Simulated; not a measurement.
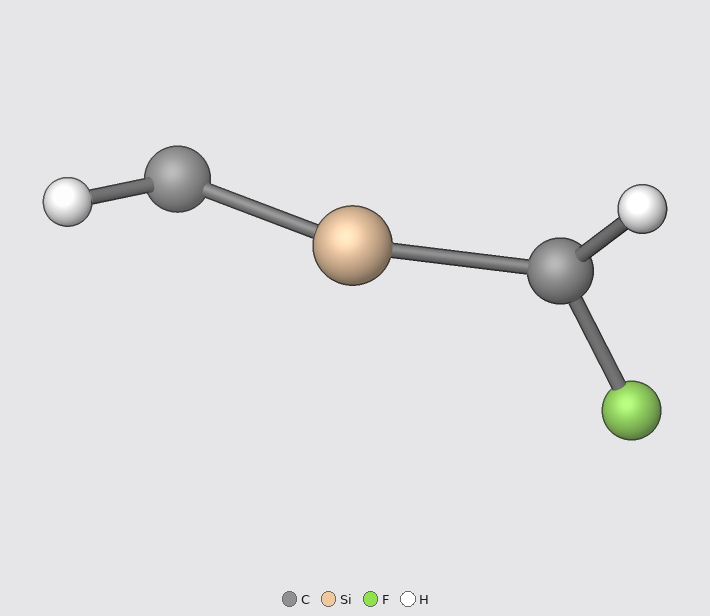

State: charge −1, singlet. The geometry was computed by an optimisation with PBE0-D4/def2-TZVPD. No frequency run is at hand to confirm it as a minimum. Properties computed with RKS PBE0-D4/def2-TZVPPD.

What does the calculation give?

The species is C2H2FSi(-).
- HOMO energy (Kohn–Sham orbital): −0.39 eV

Run time: the PBE0-D4/def2-TZVPPD run behind this (6 atoms in its input) needed 2.8 s (wall time) on 2 threads of Intel Xeon Platinum 8259CL. The host was shared, and the program was a development build.
